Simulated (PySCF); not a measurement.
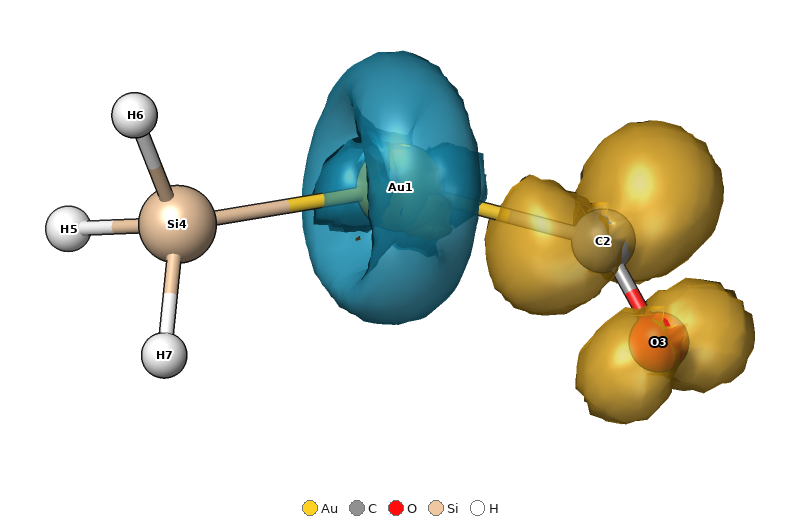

Au(CO)(SiH3) (CH$_{3}$AuOSi). Unrelaxed difference density of S₁ less the ground state (TDA singlet states), ±0.04 e/Å³; yellow: gain, teal: loss.

Computed with PySCF, B3LYP/def2-SVPD, geometry: GFN2-xTB. Core potentials replace the inner electrons of Au; spin–orbit coupling isn't included. This is a single-reference result, which may miss multireference character in this system. No frequency check shows the geometry to be a minimum. GFN2-xTB bond lengths at metals and heavier atoms can be off by up to 0.1 Å and shapes distorted, which carries into these values.

Geometry (Å), atoms numbered from 1:

```
Au1      0.0559    0.2234   -0.0000
C2       2.1059   -0.0190    0.0001
O3       2.6858   -1.0078    0.0000
Si4     -2.1696   -0.5251    0.0001
H5      -2.9059   -0.1413   -1.2110
H6      -2.9552    0.0053    1.1216
H7      -2.2992   -1.9848    0.0886
```

**How does the charge move on excitation?**

0.76 e is displaced in all, of which about 0.7 e passes between atoms: Au1 (0.57 e) and Si4 (0.08 e) lose electrons and C2 (0.44 e) and O3 (0.24 e) gain them. The state: 4.21 eV (295 nm), f = 0.119 (bright), metal-to-ligand charge transfer; the leading pair carries 97 %; hole on Au1 (74 %) and Si4 (17 %), electron on C2 (46 %), O3 (25 %) and Au1 (17 %); their centroids lie 2.0 Å apart; S₂ lies within 0.1 eV of it.

Time and hardware: the PySCF run behind this (7 atoms in its input) took 3.7 min of wall time on one thread of Arm Neoverse V1. The host was shared with other jobs.
